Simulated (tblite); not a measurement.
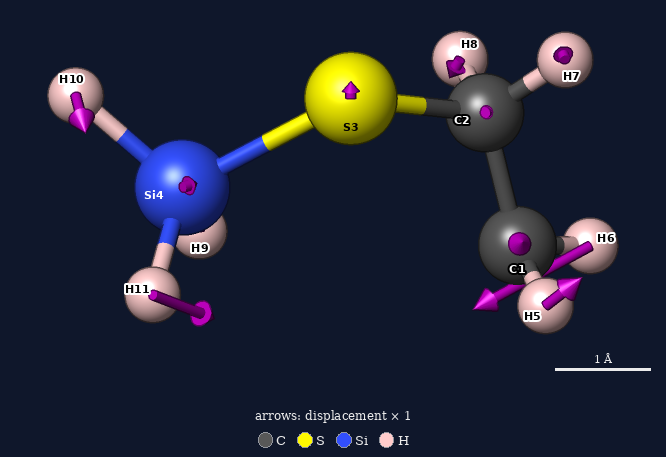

This is a relaxation of C2H7SSi (multiplicity 2). The starting structure is drawn; purple arrows show the displacements, at their true length. The two geometries are superimposed by the best rigid fit.

The picture is a ball-and-stick view, seen at a tilt.

All numbers below come from GFN2-xTB geometry optimisation, gas phase in tblite. 

Atoms of which element are displaced furthest, and by how much?

Hydrogen: up to 1.52 Å, against 0.32 Å for carbon.

What happened in the run?

The atom that moves furthest after the best rigid fit is H6 (1.52 Å). By element the largest moves are H 1.52 Å, C 0.32 Å, Si 0.22 Å, S 0.19 Å. Some distances before and after: C2–S3 1.812 → 1.964 Å, C1–C2 1.485 → 1.418 Å, C1–H6 1.129 → 1.075 Å, Si4–H10 1.484 → 1.452 Å. Among the angles between lasting bonds that change: C2–S3–Si4 114.0° → 101.9°, C2–C1–H6 110.3° → 120.5°, S3–C2–H7 106.9° → 99.9°. Groups turn about S3–Si4 by about 35°. After 119 geometry steps the energy has fallen by 14.0 kcal/mol.

Timing: the GFN2-xTB geometry optimisation behind this (11 atoms in its input) took 0.44 s of wall time on one thread of Arm Neoverse V2, with a peak memory of 0.18 GiB. The host was shared with other jobs.
